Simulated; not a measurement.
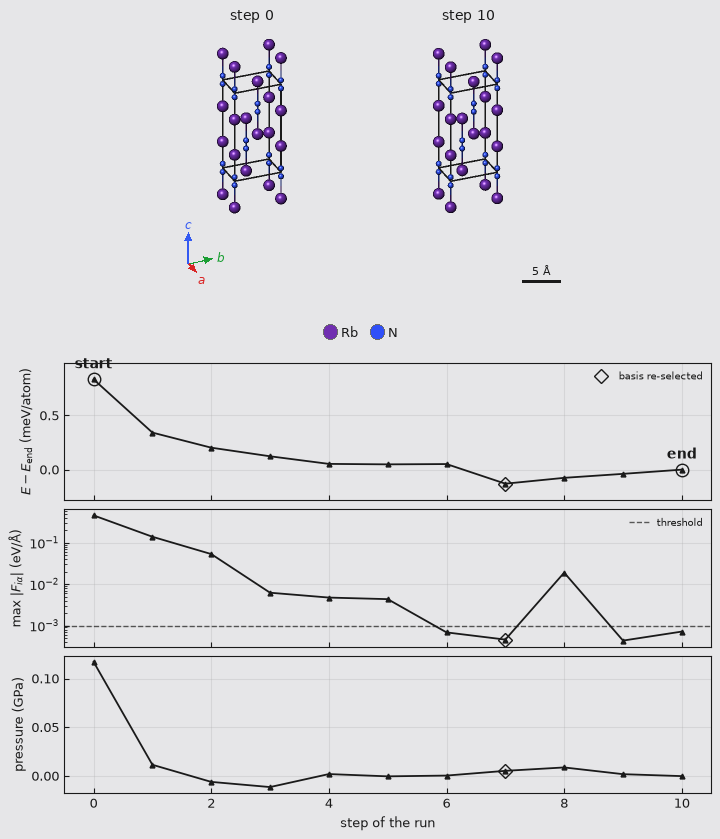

First and last geometry of a relaxation of crystalline RbN (a generated structure, set up in R-3m), with the history of the run. The picture is a ball-and-stick view of the conventional cell (3 times the calculation's cell), seen slightly off an axis. Lengths and directions refer to the drawn axes.

These are results of DFT PBE, scalar-relativistic, plane waves, PAW, not measurements. Settings: plane-wave cutoff 420 eV; k-point mesh 12 × 12 × 12; occupations fermi dirac; smearing width 0.15 eV; no spin polarisation; cell and atoms relaxed; force threshold 0.001 eV/Å; at most 60 steps.

Did the run converge, and what did it change?

The run was cut off at its time limit before the relaxation converged, so the last structure is only a point on the way. After 9 accepted moves (10 points after the start) the energy has fallen by 0.8 meV per atom. The largest force component goes from 0.46 to 0.00072 eV/Å. The pressure goes from 0.12 to 0.00 GPa. The SCF was repeated once at an unchanged geometry on a basis and grid sized afresh for the cell, which shifted the energy by 0.2 meV per atom at most. The largest moves relative to the cell, 0.056 Å, are those of Rb atoms. By element the largest moves are Rb 0.056 Å, N 0.002 Å. The volume changes by +1.1 %, with a = b 8.301 → 8.339 Å (+0.5 %), c 12.164 → 12.185 Å (+0.2 %). Among the contacts that change: N–Rb 3.080 → 3.028 Å, N–N 1.122 → 1.127 Å. The space group stays R-3m (No. 166).

Time and hardware: the PBE cell relaxation behind this (4 atoms in its input) was stopped at its time limit after 19 min of wall time on one thread of Arm Neoverse N1, with a peak memory of 0.95 GiB. The command was `dft run input.yaml --threads 1 --pin off --max-ram 2560MiB --backend cpu --events-out ev --progress --plain --runs-dir out`. The host was shared, so the time is rough. The program was a development build.
